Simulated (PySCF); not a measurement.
```xyz
16

C    -1.7142   -1.2594   -0.2994
Si   -0.8185    0.0117    0.7679
C    -0.9658    1.7306   -0.0042
Si    1.4392   -0.6060    0.9133
N     2.0415   -0.5988   -0.7263
H    -1.2181   -1.3308   -1.2801
H    -2.7681   -0.9823   -0.4584
H    -1.6850   -2.2573    0.1645
H    -1.4217    0.0443    2.1421
H    -0.4386    2.4870    0.5973
H    -0.5369    1.7418   -1.0191
H    -2.0221    2.0329   -0.0829
H     2.1807    0.2798    1.8830
H     1.5938   -2.0045    1.4274
H     2.9566   -0.9968   -0.9132
H     1.9235    0.2505   -1.2693
```

Geometry: PBE0-D3(BJ)/def2-SVP.

Method: PBE0/pcSseg-1, SCF density, gas phase, non-relativistic (PySCF 2.14.0).

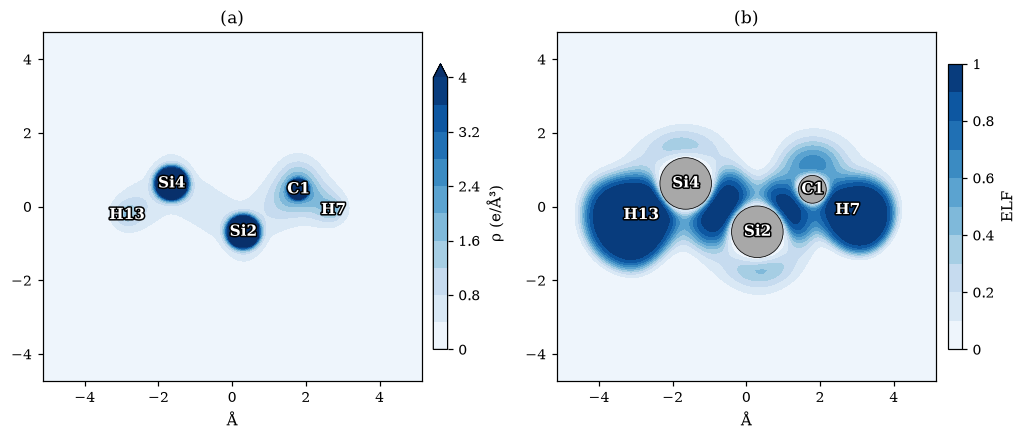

C₂H₁₁NSi₂ (SMILES C[SiH](C)[SiH2]N). (a) electron density; (b) electron localisation function on the plane of atoms C1, Si2 and Si4. Grey discs cover the atomic cores in the ELF map.

Q: Describe what can be read from this map.

A:
- Atoms in the plane: C, Si and H.
- C–Si (1.89 Å): ρ is about 0.93 e/Å³ halfway; the ELF peaks at about 0.95 between the atoms; a shared electron pair.
- Si–Si (2.35 Å): the density is about 0.66 e/Å³ at the midpoint; the ELF peaks at about 1 between the atoms, as expected for a covalent bond.
- C–H (1.10 Å): ρ at the midpoint is about 1.9 e/Å³; the ELF climbs to about 1 towards the hydrogen, as it does in any bond to H (an ordinary covalent bond to hydrogen).
- Si–H (1.51 Å): ρ is about 0.76 e/Å³ halfway; the ELF climbs to about 1 towards the hydrogen.

Run time: the PBE0/pcSseg-1 NMR shielding run behind this (16 atoms in its input) took 19 s on one thread of Arm Neoverse V2, with a peak memory of 0.93 GiB. The host was shared with other jobs, which can slow a run.
